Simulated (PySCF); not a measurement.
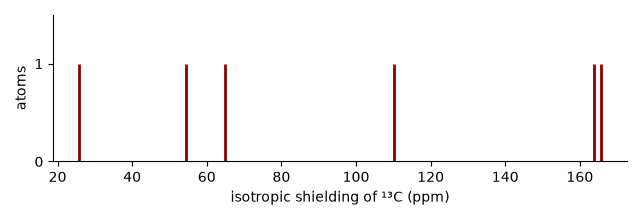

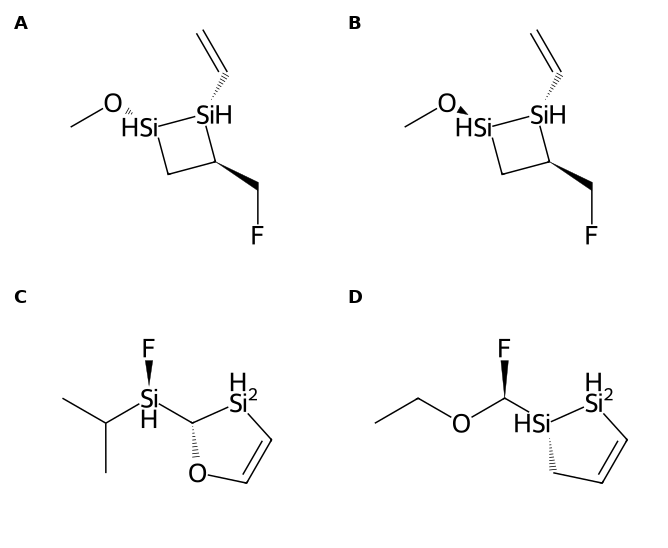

The sticks are computed shieldings of one of the molecules, for one fixed geometry (GFN2-xTB) with near-equal lines merged to their mean. Low shielding means a high chemical shift. Method: GIAO PBE0/pcSseg-1 NMR shielding, non-relativistic, gas phase (PySCF 2.14.0).

### Match the spectrum to a structure.

D, `CCO[C@@H](F)[Si@H]1CC=C[SiH2]1`. Its 6 C atoms give lines at 25.8, 54.3, 64.9, 110.1, 163.9, 165.6 ppm.

The geometry is semi-empirical. Around Si such bond lengths and angles can be off by a tenth of an ångström or more and by several degrees, and values that hang on the shape move with them.

Run times: 4 timed runs behind this (PBE0/pcSseg-1 NMR shielding; inputs of 23 atoms) took 2 to 2.5 min of wall time each, on one thread of Arm Neoverse N1. The hosts were shared with other jobs, which can slow a run.
